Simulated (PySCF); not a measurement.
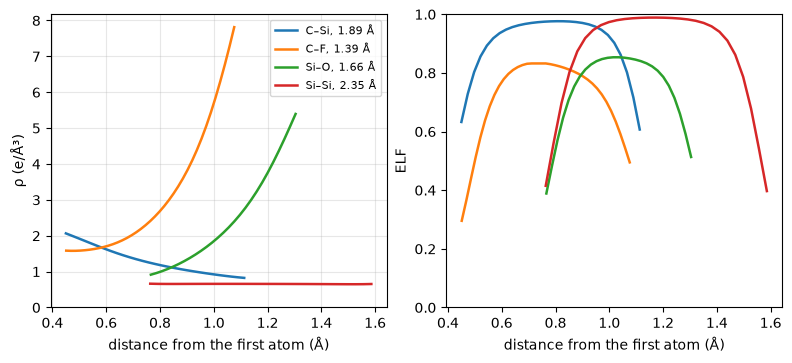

The picture shows: CH9FOSi3 (SMILES FC[SiH2]O[SiH2][SiH3]). Electron density and ELF along straight lines between neighbouring atoms. The curves leave out the atomic cores.

Geometry: PBE0-D3(BJ)/def2-SVP.

Theory: PBE0/pcSseg-1, SCF density, gas phase, non-relativistic (PySCF 2.14.0).

Input file:

```
{"job": {"kind": "nmr", "xc": "PBE0", "basis": "pcSseg-1"}, "charge": 0, "multiplicity": 1}
F     -1.455640    -0.130269    -1.347264
C     -2.182820     0.577217    -0.399673
Si    -0.957642     1.259788     0.874070
O     -0.067515    -0.016028     1.441692
Si     0.845701    -1.271298     0.819460
Si     2.164544    -0.538295    -0.981321
H     -2.761135     1.370179    -0.906312
H     -2.906588    -0.109770     0.074209
H     -1.691655     1.897204     2.003174
H     -0.062309     2.253732     0.209045
H     -0.049236    -2.390477     0.393556
H      1.722700    -1.770450     1.920207
H      1.310735     0.003125    -2.080288
H      2.971517    -1.686576    -1.502039
H      3.103388     0.534425    -0.525609
```

Launched as:

```sh
OMP_NUM_THREADS=1 python probes_run.py task.json out
```

Question: Compare the contacts.

Answer: C–Si (1.89 Å): ρ is about 0.98 e/Å³ halfway; the ELF peaks at about 1 between the atoms (a covalent bond).
C–F (1.39 Å): ρ at the midpoint is about 2 e/Å³, with its minimum of 1.6 e/Å³ about 0.5 Å from C; the ELF peaks at about 0.85 between the atoms, as expected for a shared but strongly polarised pair.
Si–O (1.66 Å): the density is about 1.1 e/Å³ at the midpoint; the ELF peaks at about 0.85 between the atoms: a shared but strongly polarised pair.
Si–Si (2.35 Å): the density is about 0.66 e/Å³ at the midpoint; the ELF peaks at about 1 between the atoms, as expected for localised, covalent bonding.

Cost: the PBE0/pcSseg-1 NMR shielding run behind this (15 atoms in its input) took 26 s of wall time on one thread of Arm Neoverse V1, with a peak memory of 1.3 GiB. The host was shared with other jobs, which can slow a run.
